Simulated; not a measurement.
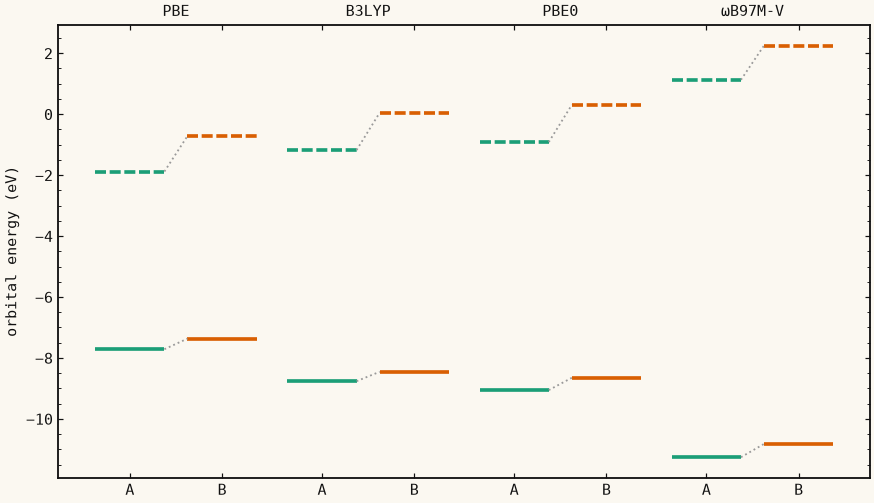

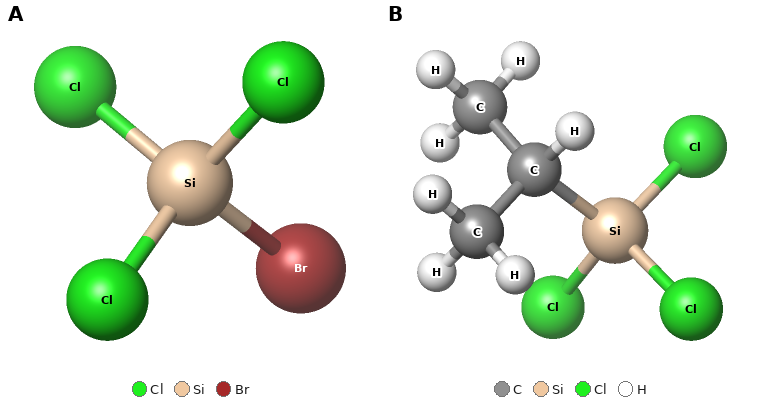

One change: A, SiBrCl₃ (SMILES Cl[Si](Cl)(Cl)Br), becomes B, C₃H₇Cl₃Si (SMILES CC(C)[Si](Cl)(Cl)Cl). Br on Si is replaced by C₃H₇. HOMO (solid) and LUMO (dashed) computed in def2-TZVPP at PBE0-D4/def2-TZVP geometries, both minima by their frequencies, gas phase. Empty levels above zero depend strongly on the basis.

What does the change do to HOMO and LUMO?

Answer. PBE: the HOMO rises by 0.35 eV, the LUMO rises by 1.17 eV, and the separation goes from 5.83 to 6.65 eV. B3LYP: the HOMO rises by 0.31 eV, the LUMO rises by 1.22 eV, and the separation goes from 7.59 to 8.50 eV. PBE0: the HOMO rises by 0.41 eV, the LUMO rises by 1.22 eV, and the separation goes from 8.14 to 8.96 eV. ωB97M-V: the HOMO rises by 0.44 eV, the LUMO rises by 1.13 eV, and the separation goes from 12.39 to 13.08 eV.

Do the functionals agree on the effect?

Answer. They agree on the direction for both levels; the HOMO shift lies between 0.31 and 0.44 eV and the LUMO shift between 1.13 and 1.22 eV, while the separations themselves differ by up to 6.6 eV between functionals.
